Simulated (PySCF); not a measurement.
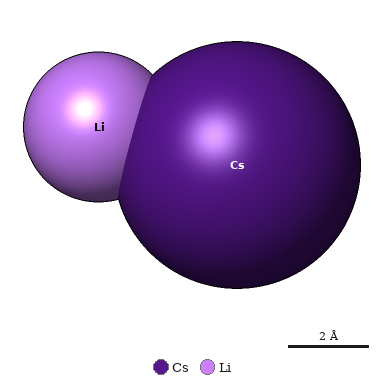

A diatomic species, drawn at its r2SCANh/jorge-DZP-DKH bond length. The species is neutral and a spin singlet. Program: PySCF 2.14.0; spin-free X2C-1e, Gaussian nucleus.

Give the equilibrium distance and the harmonic wavenumber with CCSD(T)/jorge-DZP-DKH; CCSD/jorge-DZP-DKH; HF/jorge-DZP-DKH; HSE06/jorge-DZP-DKH; M06-L/jorge-DZP-DKH; PBE/jorge-DZP-DKH; SCS-MP2/jorge-DZP-DKH; TPSS/jorge-DZP-DKH; r2SCANh/jorge-DZP-DKH.

The species is CsLi.

```tsv
level	r_e (Å)	ω_e (cm⁻¹)
CCSD(T)/jorge-DZP-DKH	3.625	185
CCSD/jorge-DZP-DKH	3.632	186
HF/jorge-DZP-DKH	3.767	180
HSE06/jorge-DZP-DKH	3.590	192
M06-L/jorge-DZP-DKH	3.632	183
PBE/jorge-DZP-DKH	3.580	188
SCS-MP2/jorge-DZP-DKH	3.684	183
TPSS/jorge-DZP-DKH	3.631	183
r2SCANh/jorge-DZP-DKH	3.639	189
```
